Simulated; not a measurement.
**Run report: AlLiBH$_{3}$, molecular dynamics (part 1 of 2)**

- system: AlLiBH$_{3}$
- method: RKS PBE0-D4/def2-SVP

It belongs to a series of runs on one base structure; here: dynamics from the start. Figures and captions count atoms from 1; the log counts them from 0 in places.

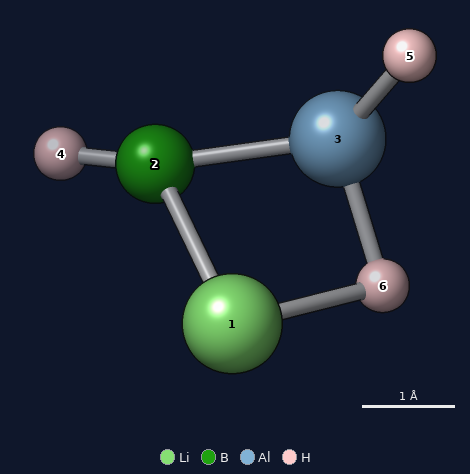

**Figure 1.** The input geometry (ball-and-stick view, seen at a tilt; atoms are numbered from 1 in the order of the input). Sticks mark near contacts. Bond lengths as drawn: Al–B 2.02 Å, Al–H 1.60 to 1.68 Å, B–H 1.21 Å, B–Li 2.35 Å and H–Li 1.97 Å.

### The input
```yaml
crystal:
  periodic: [false, false, false]
  atoms:
    - { symbol: Li, position_ang: [-1.539654, 0.356109, 0.81949] }
    - { symbol: B, position_ang: [-0.411029, -0.851109, -0.849275] }
    - { symbol: Al, position_ang: [0.939012, 0.288596, 0.1208] }
    - { symbol: H, position_ang: [-0.72047, -1.835774, -1.47614] }
    - { symbol: H, position_ang: [1.485659, 1.743599, -0.262311] }
    - { symbol: H, position_ang: [0.246481, 0.298579, 1.647437] }
basis:
  gaussian: { orbitals: def2-SVP }
hamiltonian:
  xc: pbe0
  dispersion: d4
md:
  timestep: 0.5
  n_steps: 100
  ensemble: nvt_langevin
  temperature: 200.0
  initial_velocities: maxwell_boltzmann
  seed: 433229
  friction: 0.05
scf:
  lower_state_search: "off"
```

Run on 1 thread of Intel Xeon @ 2.90GHz (Ice Lake), 10 GiB of memory available, shared host.

Launched with:
```bash
dft run input.yaml --threads 1 --pin off --max-ram 2048MiB --backend cpu --events-out ev --progress --plain --runs-dir out
```

### Output
```
Engine: dft, x86_64-unknown-linux-gnu
Functional definition: PBE0
  parameter a = 0.25
  parameter kappa = 0.804
  parameter beta = 0.06672455060314922
  exchange = (1 - a)*pbe_x(kappa = kappa, mu = beta*pi^2/3) + a*exact_x
  correlation = pbe_c(beta = beta)
these checks for a lower state are left out or cut short: stability, starts, cluster_reference, orbital_swaps, neighbouring_geometries, increment
644 factors; integrals over basis functions are off by at most 4.7e-4 eV
mean field evaluation 1: about -7514.0159 eV, gradient 2.2e1 eV
mean field evaluation 2: about -7511.5382 eV, gradient 3.0e1 eV
mean field evaluation 4: about -7516.3680 eV, gradient 1.1e0 eV
mean field evaluation 8: about -7516.3727 eV, gradient 1.8e-2 eV
mean field evaluation 16: about -7516.3727 eV, gradient 1.6e-5 eV
mean field -7516.37273120 eV, -276.2216030911 hartree, gradient 2.5e-6 eV, S^2 0.000000; 0 other end points of the search recorded, 0 dependent functions left out
the calculation of the forces begins
reference -7516.37276776 eV, -276.2216044347 hartree; 12, 12 occupied and 44, 44 virtual orbitals, 644 factors
md step     0: t =     0.00 fs  T =   166.7 K  F+E_penalty+E_count = -7516.44645149 eV  E_kin = 0.129260 eV  (14 SCF iters)
these checks for a lower state are left out or cut short: stability, starts, cluster_reference, orbital_swaps, neighbouring_geometries, increment
644 factors; integrals over basis functions are off by at most 4.7e-4 eV
mean field -7516.37184295 eV, -276.2215704485 hartree, gradient 1.4e-6 eV, S^2 0.000000; 0 other end points of the search recorded, 0 dependent functions left out
the calculation of the forces begins
reference -7516.37187948 eV, -276.2215717912 hartree; 12, 12 occupied and 44, 44 virtual orbitals, 644 factors
md step     1: t =     0.50 fs  T =   154.1 K  F+E_penalty+E_count = -7516.44556475 eV  E_kin = 0.119527 eV  (15 SCF iters, 3 dispersion substeps)
[... from here on the SCF iterations and repeated set-up lines of each step are left out, up to the last step ...]
md step     2: t =     1.00 fs  T =   168.9 K  F+E_penalty+E_count = -7516.44218926 eV  E_kin = 0.130996 eV  (15 SCF iters, 3 dispersion substeps)
md step     3: t =     1.50 fs  T =   166.3 K  F+E_penalty+E_count = -7516.43557877 eV  E_kin = 0.128994 eV  (15 SCF iters, 3 dispersion substeps)
md step     4: t =     2.00 fs  T =   202.2 K  F+E_penalty+E_count = -7516.42677540 eV  E_kin = 0.156782 eV  (15 SCF iters, 3 dispersion substeps)
md step     5: t =     2.50 fs  T =   199.1 K  F+E_penalty+E_count = -7516.41718586 eV  E_kin = 0.154401 eV  (15 SCF iters, 3 dispersion substeps)
md step     6: t =     3.00 fs  T =   199.8 K  F+E_penalty+E_count = -7516.40711594 eV  E_kin = 0.154966 eV  (14 SCF iters, 3 dispersion substeps)
md step     7: t =     3.50 fs  T =   194.0 K  F+E_penalty+E_count = -7516.39733354 eV  E_kin = 0.150494 eV  (15 SCF iters, 3 dispersion substeps)
md step     8: t =     4.00 fs  T =   168.8 K  F+E_penalty+E_count = -7516.38955585 eV  E_kin = 0.130941 eV  (15 SCF iters, 3 dispersion substeps)
md step     9: t =     4.50 fs  T =   133.6 K  F+E_penalty+E_count = -7516.38416417 eV  E_kin = 0.103618 eV  (15 SCF iters, 3 dispersion substeps)
md step    10: t =     5.00 fs  T =   117.1 K  F+E_penalty+E_count = -7516.38213339 eV  E_kin = 0.090840 eV  (15 SCF iters, 3 dispersion substeps)
md step    11: t =     5.50 fs  T =   113.3 K  F+E_penalty+E_count = -7516.38259016 eV  E_kin = 0.087855 eV  (15 SCF iters, 3 dispersion substeps)
md step    12: t =     6.00 fs  T =   128.1 K  F+E_penalty+E_count = -7516.38471754 eV  E_kin = 0.099377 eV  (15 SCF iters, 3 dispersion substeps)
md step    13: t =     6.50 fs  T =   126.9 K  F+E_penalty+E_count = -7516.38749969 eV  E_kin = 0.098435 eV  (15 SCF iters, 3 dispersion substeps)
md step    14: t =     7.00 fs  T =   123.7 K  F+E_penalty+E_count = -7516.39001192 eV  E_kin = 0.095934 eV  (15 SCF iters, 3 dispersion substeps)
md step    15: t =     7.50 fs  T =   107.9 K  F+E_penalty+E_count = -7516.39125182 eV  E_kin = 0.083679 eV  (15 SCF iters, 3 dispersion substeps)
md step    16: t =     8.00 fs  T =   119.9 K  F+E_penalty+E_count = -7516.39045204 eV  E_kin = 0.093025 eV  (15 SCF iters, 3 dispersion substeps)
md step    17: t =     8.50 fs  T =   109.8 K  F+E_penalty+E_count = -7516.38851697 eV  E_kin = 0.085130 eV  (15 SCF iters, 3 dispersion substeps)
md step    18: t =     9.00 fs  T =   104.5 K  F+E_penalty+E_count = -7516.38656457 eV  E_kin = 0.081043 eV  (15 SCF iters, 3 dispersion substeps)
md step    19: t =     9.50 fs  T =    97.6 K  F+E_penalty+E_count = -7516.38544473 eV  E_kin = 0.075732 eV  (15 SCF iters, 3 dispersion substeps)
md step    20: t =    10.00 fs  T =   129.1 K  F+E_penalty+E_count = -7516.38583177 eV  E_kin = 0.100119 eV  (15 SCF iters, 3 dispersion substeps)
md step    21: t =    10.50 fs  T =   134.2 K  F+E_penalty+E_count = -7516.38780126 eV  E_kin = 0.104065 eV  (15 SCF iters, 3 dispersion substeps)
md step    22: t =    11.00 fs  T =   126.7 K  F+E_penalty+E_count = -7516.39087066 eV  E_kin = 0.098234 eV  (16 SCF iters, 3 dispersion substeps)
md step    23: t =    11.50 fs  T =   140.1 K  F+E_penalty+E_count = -7516.39314127 eV  E_kin = 0.108667 eV  (16 SCF iters, 3 dispersion substeps)
md step    24: t =    12.00 fs  T =   138.4 K  F+E_penalty+E_count = -7516.39341456 eV  E_kin = 0.107325 eV  (15 SCF iters, 3 dispersion substeps)
md step    25: t =    12.50 fs  T =   142.7 K  F+E_penalty+E_count = -7516.39191432 eV  E_kin = 0.110675 eV  (15 SCF iters, 3 dispersion substeps)
md step    26: t =    13.00 fs  T =   144.7 K  F+E_penalty+E_count = -7516.38815349 eV  E_kin = 0.112224 eV  (15 SCF iters, 3 dispersion substeps)
md step    27: t =    13.50 fs  T =   138.1 K  F+E_penalty+E_count = -7516.38226498 eV  E_kin = 0.107071 eV  (15 SCF iters, 3 dispersion substeps)
md step    28: t =    14.00 fs  T =   153.4 K  F+E_penalty+E_count = -7516.37412340 eV  E_kin = 0.118969 eV  (15 SCF iters, 3 dispersion substeps)
md step    29: t =    14.50 fs  T =   109.1 K  F+E_penalty+E_count = -7516.36485137 eV  E_kin = 0.084622 eV  (15 SCF iters, 3 dispersion substeps)
md step    30: t =    15.00 fs  T =    78.7 K  F+E_penalty+E_count = -7516.35699535 eV  E_kin = 0.061033 eV  (15 SCF iters, 3 dispersion substeps)
md step    31: t =    15.50 fs  T =    73.4 K  F+E_penalty+E_count = -7516.35033217 eV  E_kin = 0.056907 eV  (14 SCF iters, 3 dispersion substeps)
md step    32: t =    16.00 fs  T =    58.6 K  F+E_penalty+E_count = -7516.34542451 eV  E_kin = 0.045424 eV  (15 SCF iters, 3 dispersion substeps)
md step    33: t =    16.50 fs  T =    64.4 K  F+E_penalty+E_count = -7516.34441754 eV  E_kin = 0.049951 eV  (15 SCF iters, 3 dispersion substeps)
md step    34: t =    17.00 fs  T =    72.4 K  F+E_penalty+E_count = -7516.34550145 eV  E_kin = 0.056144 eV  (15 SCF iters, 3 dispersion substeps)
md step    35: t =    17.50 fs  T =    84.0 K  F+E_penalty+E_count = -7516.34703196 eV  E_kin = 0.065181 eV  (15 SCF iters, 3 dispersion substeps)
md step    36: t =    18.00 fs  T =    98.9 K  F+E_penalty+E_count = -7516.35133143 eV  E_kin = 0.076722 eV  (13 SCF iters, 3 dispersion substeps)
md step    37: t =    18.50 fs  T =    72.9 K  F+E_penalty+E_count = -7516.35785261 eV  E_kin = 0.056536 eV  (14 SCF iters, 3 dispersion substeps)
md step    38: t =    19.00 fs  T =   101.0 K  F+E_penalty+E_count = -7516.36589367 eV  E_kin = 0.078370 eV  (14 SCF iters, 3 dispersion substeps)
md step    39: t =    19.50 fs  T =    87.1 K  F+E_penalty+E_count = -7516.37417735 eV  E_kin = 0.067521 eV  (14 SCF iters, 3 dispersion substeps)
md step    40: t =    20.00 fs  T =    99.6 K  F+E_penalty+E_count = -7516.38101579 eV  E_kin = 0.077234 eV  (14 SCF iters, 3 dispersion substeps)
md step    41: t =    20.50 fs  T =   111.4 K  F+E_penalty+E_count = -7516.38540156 eV  E_kin = 0.086430 eV  (14 SCF iters, 3 dispersion substeps)
md step    42: t =    21.00 fs  T =    85.6 K  F+E_penalty+E_count = -7516.38675708 eV  E_kin = 0.066406 eV  (14 SCF iters, 3 dispersion substeps)
md step    43: t =    21.50 fs  T =    96.2 K  F+E_penalty+E_count = -7516.38577151 eV  E_kin = 0.074646 eV  (15 SCF iters, 3 dispersion substeps)
md step    44: t =    22.00 fs  T =    91.9 K  F+E_penalty+E_count = -7516.38136673 eV  E_kin = 0.071256 eV  (15 SCF iters, 3 dispersion substeps)
md step    45: t =    22.50 fs  T =    81.3 K  F+E_penalty+E_count = -7516.37326703 eV  E_kin = 0.063076 eV  (15 SCF iters, 3 dispersion substeps)
md step    46: t =    23.00 fs  T =    74.1 K  F+E_penalty+E_count = -7516.36335338 eV  E_kin = 0.057470 eV  (14 SCF iters, 3 dispersion substeps)
md step    47: t =    23.50 fs  T =    76.4 K  F+E_penalty+E_count = -7516.35342263 eV  E_kin = 0.059287 eV  (14 SCF iters, 3 dispersion substeps)
md step    48: t =    24.00 fs  T =    62.6 K  F+E_penalty+E_count = -7516.34551712 eV  E_kin = 0.048566 eV  (14 SCF iters, 3 dispersion substeps)
md step    49: t =    24.50 fs  T =    63.0 K  F+E_penalty+E_count = -7516.33988917 eV  E_kin = 0.048867 eV  (14 SCF iters, 3 dispersion substeps)
md step    50: t =    25.00 fs  T =    61.9 K  F+E_penalty+E_count = -7516.33699403 eV  E_kin = 0.048020 eV  (14 SCF iters, 3 dispersion substeps)
md step    51: t =    25.50 fs  T =    85.6 K  F+E_penalty+E_count = -7516.33754919 eV  E_kin = 0.066422 eV  (14 SCF iters, 3 dispersion substeps)
md step    52: t =    26.00 fs  T =    84.2 K  F+E_penalty+E_count = -7516.34021057 eV  E_kin = 0.065273 eV  (14 SCF iters, 3 dispersion substeps)
md step    53: t =    26.50 fs  T =    75.7 K  F+E_penalty+E_count = -7516.34469776 eV  E_kin = 0.058680 eV  (14 SCF iters, 3 dispersion substeps)
md step    54: t =    27.00 fs  T =    89.6 K  F+E_penalty+E_count = -7516.35065007 eV  E_kin = 0.069492 eV  (14 SCF iters, 3 dispersion substeps)
md step    55: t =    27.50 fs  T =   104.6 K  F+E_penalty+E_count = -7516.35773062 eV  E_kin = 0.081126 eV  (15 SCF iters, 3 dispersion substeps)
md step    56: t =    28.00 fs  T =   110.6 K  F+E_penalty+E_count = -7516.36441084 eV  E_kin = 0.085763 eV  (15 SCF iters, 3 dispersion substeps)
md step    57: t =    28.50 fs  T =   120.5 K  F+E_penalty+E_count = -7516.36995214 eV  E_kin = 0.093465 eV  (15 SCF iters, 3 dispersion substeps)
md step    58: t =    29.00 fs  T =   146.3 K  F+E_penalty+E_count = -7516.37503246 eV  E_kin = 0.113491 eV  (15 SCF iters, 3 dispersion substeps)
md step    59: t =    29.50 fs  T =   140.2 K  F+E_penalty+E_count = -7516.37983282 eV  E_kin = 0.108710 eV  (15 SCF iters, 3 dispersion substeps)
md step    60: t =    30.00 fs  T =   151.9 K  F+E_penalty+E_count = -7516.38412168 eV  E_kin = 0.117808 eV  (15 SCF iters, 3 dispersion substeps)
md step    61: t =    30.50 fs  T =   176.6 K  F+E_penalty+E_count = -7516.38789184 eV  E_kin = 0.136934 eV  (15 SCF iters, 3 dispersion substeps)
md step    62: t =    31.00 fs  T =   147.1 K  F+E_penalty+E_count = -7516.38941653 eV  E_kin = 0.114064 eV  (15 SCF iters, 3 dispersion substeps)
md step    63: t =    31.50 fs  T =   122.9 K  F+E_penalty+E_count = -7516.38817178 eV  E_kin = 0.095315 eV  (15 SCF iters, 3 dispersion substeps)
md step    64: t =    32.00 fs  T =   116.5 K  F+E_penalty+E_count = -7516.38596191 eV  E_kin = 0.090360 eV  (15 SCF iters, 3 dispersion substeps)
md step    65: t =    32.50 fs  T =   100.1 K  F+E_penalty+E_count = -7516.38263235 eV  E_kin = 0.077596 eV  (15 SCF iters, 3 dispersion substeps)
md step    66: t =    33.00 fs  T =    90.7 K  F+E_penalty+E_count = -7516.37816024 eV  E_kin = 0.070305 eV  (15 SCF iters, 3 dispersion substeps)
md step    67: t =    33.50 fs  T =    86.9 K  F+E_penalty+E_count = -7516.37404082 eV  E_kin = 0.067389 eV  (14 SCF iters, 3 dispersion substeps)
md step    68: t =    34.00 fs  T =    85.7 K  F+E_penalty+E_count = -7516.37060557 eV  E_kin = 0.066463 eV  (14 SCF iters, 3 dispersion substeps)
md step    69: t =    34.50 fs  T =    88.2 K  F+E_penalty+E_count = -7516.36881489 eV  E_kin = 0.068405 eV  (14 SCF iters, 3 dispersion substeps)
md step    70: t =    35.00 fs  T =    99.6 K  F+E_penalty+E_count = -7516.37016425 eV  E_kin = 0.077210 eV  (14 SCF iters, 3 dispersion substeps)
md step    71: t =    35.50 fs  T =   174.7 K  F+E_penalty+E_count = -7516.37305944 eV  E_kin = 0.135488 eV  (14 SCF iters, 3 dispersion substeps)
md step    72: t =    36.00 fs  T =   172.5 K  F+E_penalty+E_count = -7516.37613606 eV  E_kin = 0.133804 eV  (15 SCF iters, 3 dispersion substeps)
md step    73: t =    36.50 fs  T =   176.7 K  F+E_penalty+E_count = -7516.37957406 eV  E_kin = 0.137036 eV  (14 SCF iters, 3 dispersion substeps)
md step    74: t =    37.00 fs  T =   146.4 K  F+E_penalty+E_count = -7516.38318228 eV  E_kin = 0.113573 eV  (15 SCF iters, 3 dispersion substeps)
md step    75: t =    37.50 fs  T =   124.8 K  F+E_penalty+E_count = -7516.38595472 eV  E_kin = 0.096779 eV  (14 SCF iters, 3 dispersion substeps)
md step    76: t =    38.00 fs  T =   142.5 K  F+E_penalty+E_count = -7516.38792554 eV  E_kin = 0.110533 eV  (14 SCF iters, 3 dispersion substeps)
md step    77: t =    38.50 fs  T =   141.1 K  F+E_penalty+E_count = -7516.38972522 eV  E_kin = 0.109441 eV  (15 SCF iters, 3 dispersion substeps)
md step    78: t =    39.00 fs  T =   172.5 K  F+E_penalty+E_count = -7516.39149227 eV  E_kin = 0.133811 eV  (15 SCF iters, 3 dispersion substeps)
md step    79: t =    39.50 fs  T =   189.3 K  F+E_penalty+E_count = -7516.39245547 eV  E_kin = 0.146775 eV  (15 SCF iters, 3 dispersion substeps)
md step    80: t =    40.00 fs  T =   178.1 K  F+E_penalty+E_count = -7516.39158829 eV  E_kin = 0.138134 eV  (15 SCF iters, 3 dispersion substeps)
md step    81: t =    40.50 fs  T =   156.8 K  F+E_penalty+E_count = -7516.38913960 eV  E_kin = 0.121638 eV  (15 SCF iters, 3 dispersion substeps)
md step    82: t =    41.00 fs  T =   156.2 K  F+E_penalty+E_count = -7516.38412426 eV  E_kin = 0.121111 eV  (15 SCF iters, 3 dispersion substeps)
md step    83: t =    41.50 fs  T =   121.6 K  F+E_penalty+E_count = -7516.37680988 eV  E_kin = 0.094329 eV  (15 SCF iters, 3 dispersion substeps)
md step    84: t =    42.00 fs  T =   122.2 K  F+E_penalty+E_count = -7516.36931999 eV  E_kin = 0.094776 eV  (14 SCF iters, 3 dispersion substeps)
md step    85: t =    42.50 fs  T =   112.2 K  F+E_penalty+E_count = -7516.36296903 eV  E_kin = 0.087035 eV  (13 SCF iters, 3 dispersion substeps)
md step    86: t =    43.00 fs  T =   105.0 K  F+E_penalty+E_count = -7516.35854406 eV  E_kin = 0.081440 eV  (14 SCF iters, 3 dispersion substeps)
md step    87: t =    43.50 fs  T =    90.9 K  F+E_penalty+E_count = -7516.35540693 eV  E_kin = 0.070509 eV  (15 SCF iters, 3 dispersion substeps)
md step    88: t =    44.00 fs  T =    96.6 K  F+E_penalty+E_count = -7516.35337320 eV  E_kin = 0.074913 eV  (14 SCF iters, 3 dispersion substeps)
md step    89: t =    44.50 fs  T =    89.0 K  F+E_penalty+E_count = -7516.35250233 eV  E_kin = 0.069031 eV  (14 SCF iters, 3 dispersion substeps)
md step    90: t =    45.00 fs  T =   104.5 K  F+E_penalty+E_count = -7516.35237775 eV  E_kin = 0.081070 eV  (14 SCF iters, 3 dispersion substeps)
md step    91: t =    45.50 fs  T =   101.7 K  F+E_penalty+E_count = -7516.35291539 eV  E_kin = 0.078874 eV  (14 SCF iters, 3 dispersion substeps)
md step    92: t =    46.00 fs  T =    95.6 K  F+E_penalty+E_count = -7516.35421437 eV  E_kin = 0.074158 eV  (14 SCF iters, 3 dispersion substeps)
md step    93: t =    46.50 fs  T =    97.4 K  F+E_penalty+E_count = -7516.35591257 eV  E_kin = 0.075547 eV  (14 SCF iters, 3 dispersion substeps)
md step    94: t =    47.00 fs  T =   125.1 K  F+E_penalty+E_count = -7516.35872164 eV  E_kin = 0.097031 eV  (15 SCF iters, 3 dispersion substeps)
md step    95: t =    47.50 fs  T =    99.5 K  F+E_penalty+E_count = -7516.36214117 eV  E_kin = 0.077142 eV  (15 SCF iters, 3 dispersion substeps)
md step    96: t =    48.00 fs  T =    98.2 K  F+E_penalty+E_count = -7516.36506782 eV  E_kin = 0.076170 eV  (14 SCF iters, 3 dispersion substeps)
md step    97: t =    48.50 fs  T =    98.0 K  F+E_penalty+E_count = -7516.36767852 eV  E_kin = 0.075977 eV  (15 SCF iters, 3 dispersion substeps)
md step    98: t =    49.00 fs  T =   123.2 K  F+E_penalty+E_count = -7516.37023303 eV  E_kin = 0.095549 eV  (16 SCF iters, 3 dispersion substeps)
md step    99: t =    49.50 fs  T =   136.9 K  F+E_penalty+E_count = -7516.37193861 eV  E_kin = 0.106145 eV  (15 SCF iters, 3 dispersion substeps)
these checks for a lower state are left out or cut short: stability, starts, cluster_reference, orbital_swaps, neighbouring_geometries, increment
644 factors; integrals over basis functions are off by at most 2.8e-4 eV
mean field -7516.29854657 eV, -276.2188768564 hartree, gradient 2.2e-6 eV, S^2 0.000000; 0 other end points of the search recorded, 0 dependent functions left out
the calculation of the forces begins
reference -7516.29858232 eV, -276.2188781701 hartree; 12, 12 occupied and 44, 44 virtual orbitals, 644 factors
md step   100: t =    50.00 fs  T =   132.2 K  F+E_penalty+E_count = -7516.37256704 eV  E_kin = 0.102560 eV  (14 SCF iters, 3 dispersion substeps)
```

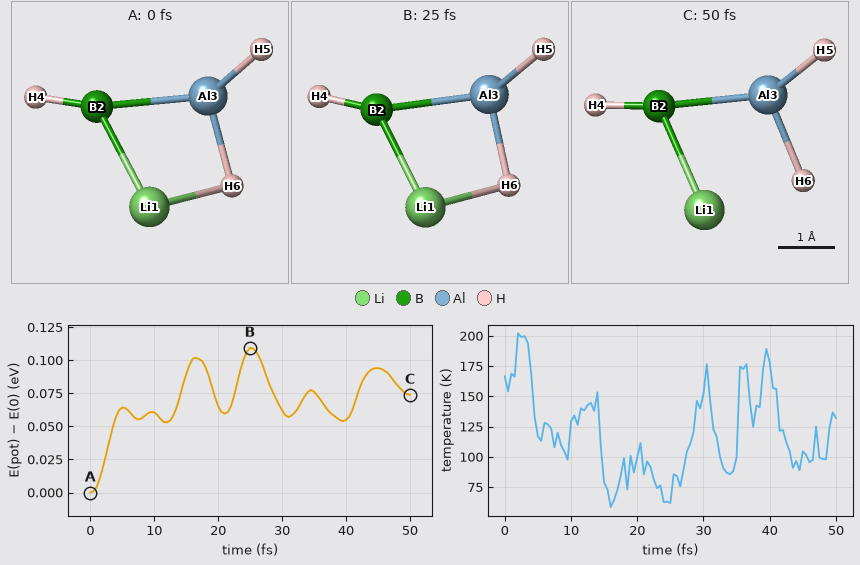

**Figure 2.** Frames of the molecular dynamics (ball-and-stick, seen at a tilt) above the curves, on which the letters mark them. The trajectory kept here has 101 frames over 50 fs. The temperature starts at 167 K, ranges from 59 to 202 K and averages 121 K over the second half. The potential energy ends 0.074 eV above its first value. After an unweighted best fit of the last frame on the first, the root-mean-square displacement is 0.12 Å, and Li1 has moved furthest (0.20 Å).

Time and hardware: the PBE0-D4/def2-SVP dynamics run behind this (6 atoms in its input) took 89 s of wall time on one thread of Intel Xeon Platinum 8375C (Ice Lake). The machine was shared with other jobs. The program was a development build.
